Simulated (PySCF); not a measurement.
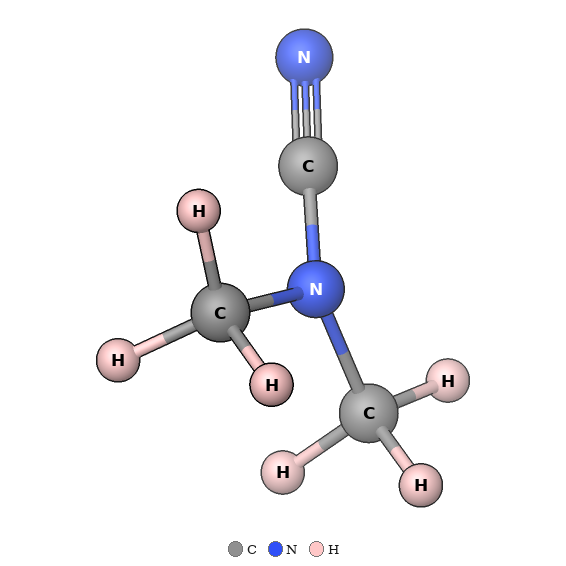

Orthographic view. Depth is shown by fading: the farther an atom, the more it takes the colour of the background. The computed structure is the end point of a PBE0-D3(BJ)/def2-SVP optimisation. No frequency run is at hand to confirm it as a minimum.

Give the standard InChI.

Answer. InChI=1S/C3H6N2/c1-5(2)3-4/h1-2H3

The PBE0-D3(BJ)/def2-SVP geometry optimisation behind this (11 atoms in its input) took 34 s (wall time) on one thread (processor not recorded).
